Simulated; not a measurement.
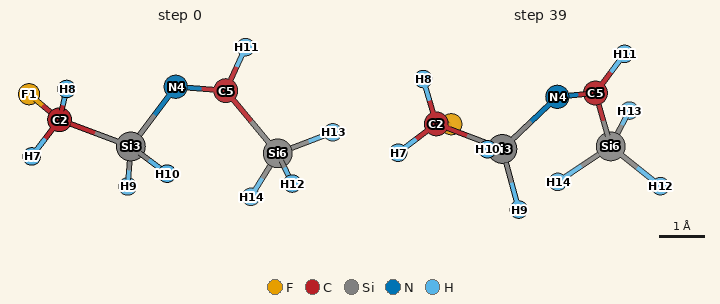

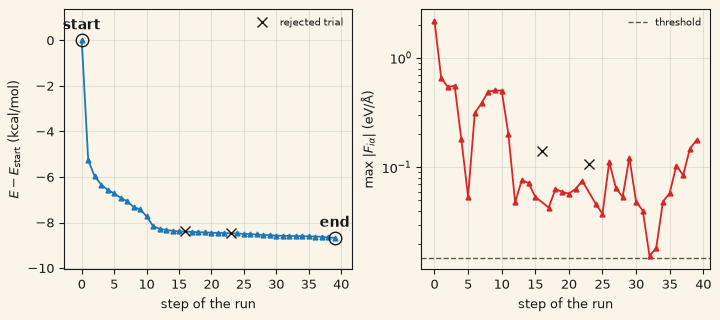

First and last geometry of a relaxation of C2H8FNSi2, with the history of the run. The picture is a ball-and-stick view, seen at a tilt.

The run was meant to prepare an end point of a later path (torsion) calculation, from a guessed geometry; whether the relaxed structure still is that end point isn't judged here.

These are results of an electronic-structure code, RKS BHLYP-D4/def2-SVP, not measurements. (no spin polarisation; force threshold 0.015 eV/Å; at most 40 steps)

Q: Read the history and describe the run.

A: The relaxation stopped without meeting its thresholds, so the last structure isn't shown to be converged. It used up its limit of 40 steps. After 37 accepted moves (39 points after the start) the energy has fallen by 8.67 kcal/mol. The largest force component goes from 2.2 to 0.18 eV/Å. The line search rejected the trial steps at points 16, 23 of the run, counted from 0. The atom that moves furthest after the best rigid fit is F1 (1.86 Å). By element the largest moves are F 1.86 Å, H 1.82 Å, N 1.25 Å, Si 0.92 Å, C 0.82 Å. Among the contacts that change: Si3–H9 1.423 → 1.485 Å, C2–Si3 1.828 → 1.889 Å, C5–Si6 1.867 → 1.912 Å, Si3–H10 1.518 → 1.476 Å. Bond angles that change, for instance: N4–Si3–H9 106.8° → 113.8°, N4–Si3–H10 102.5° → 109.0°, C2–Si3–H9 114.9° → 109.1°. Among other motions, groups turn about Si3–N4 by about 90°, C5–Si6 by about 35°.

The BHLYP-D4/def2-SVP relaxation behind this (14 atoms in its input) lasted 4.1 min of wall time on 2 threads of Intel Xeon Platinum 8259CL (Skylake/Cascade Lake), with a peak memory of 0.36 GiB. Launch command: `dft run input.yaml --threads 2 --pin off --max-ram 3072MiB --backend cpu --events-out ev --progress --plain --runs-dir out`. The host was shared, so the time is rough. The program was a development build.
